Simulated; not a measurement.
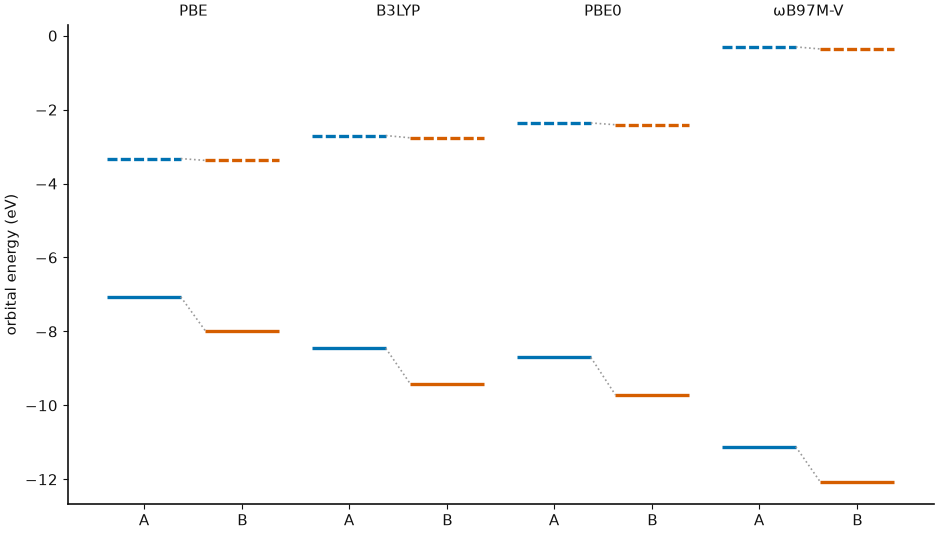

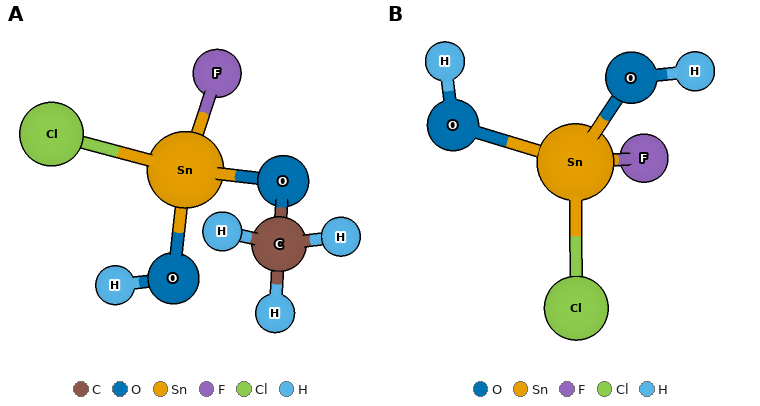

One change: A, CH₄ClFO₂Sn (SMILES C[O][Sn@]([OH])([F])[Cl]), becomes B, SnH₂O₂ClF (SMILES [OH][Sn]([OH])([F])[Cl]). CH₃ on O is replaced by H. HOMO (solid) and LUMO (dashed) computed in def2-TZVPP at PBE0-D4/def2-TZVP geometries, both minima by their frequencies, gas phase.

What does the change do to HOMO and LUMO?

PBE: the HOMO falls by 0.92 eV, the LUMO falls by 0.05 eV, and the separation goes from 3.74 to 4.61 eV. B3LYP: the HOMO falls by 0.97 eV, the LUMO falls by 0.06 eV, and the separation goes from 5.76 to 6.66 eV. PBE0: the HOMO falls by 1.01 eV, the LUMO falls by 0.05 eV, and the separation goes from 6.34 to 7.31 eV. ωB97M-V: the HOMO falls by 0.96 eV, the LUMO falls by 0.06 eV, and the separation goes from 10.82 to 11.72 eV.

Do the functionals agree on the effect?

They agree on the direction for both levels; the HOMO shift lies between −1.01 and −0.92 eV and the LUMO shift between −0.06 and −0.05 eV, while the separations themselves differ by up to 7.1 eV between functionals.

Note: core potentials past krypton; spin-orbit coupling is left out, and with Sn it can shift these values; one conformer of each flexible molecule.
